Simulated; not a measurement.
# Atomic motion in the optical modes of Y₂C

A single layer of Y₂C with a hexagonal cell, 2.7 Å from its lowest to its highest nuclei. The arrows show how the atoms move in two of the vibrations at the zone centre; half a period later all arrows turn round. Modes computed with PBEsol by linear response (a plane-wave cutoff of 420 eV and 18 × 18 × 1 k-points).

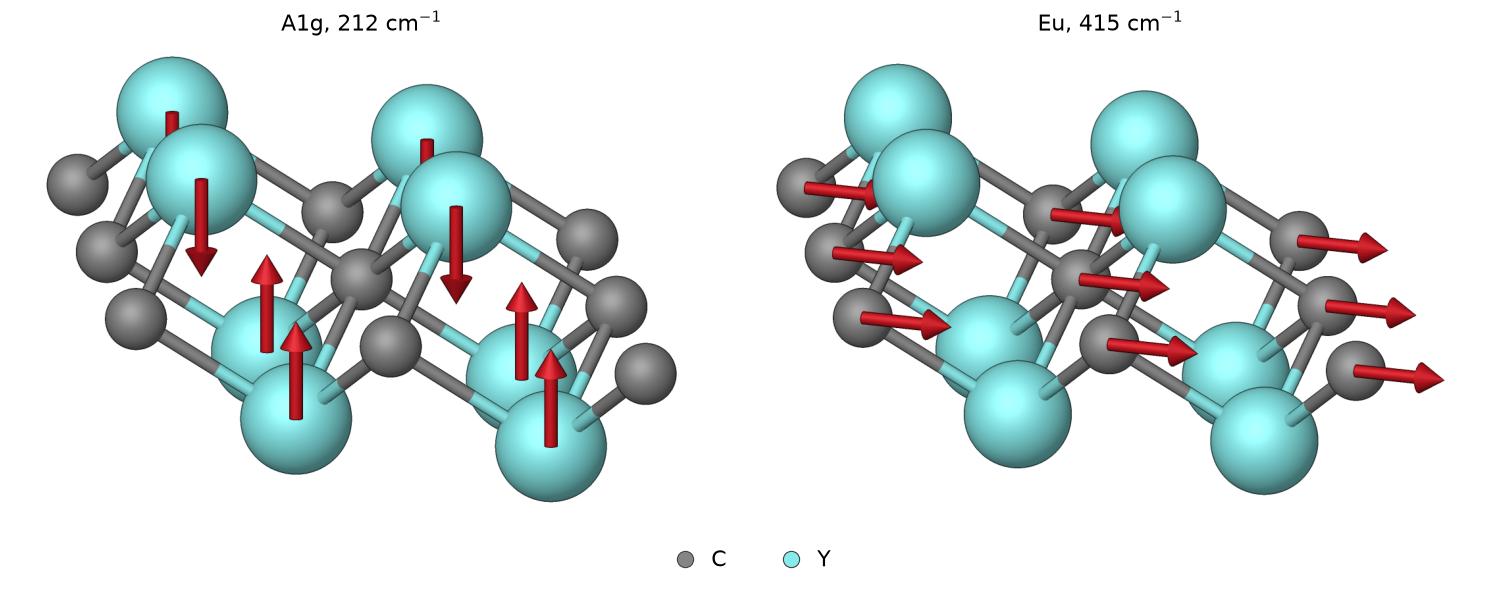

The A1g mode at 212 cm⁻¹: the C atom stays at rest and the Y atoms move. The Eu mode at 415 cm⁻¹ is twofold, so the motion can also point elsewhere; in it C has 94 % of the kinetic energy.

Run time: 69 s on 8 threads of Arm Neoverse V1, shared host (DFPT phonons, PBEsol, Y2C, 3 atoms, k-mesh 18×18×1, cutoff 420 eV).
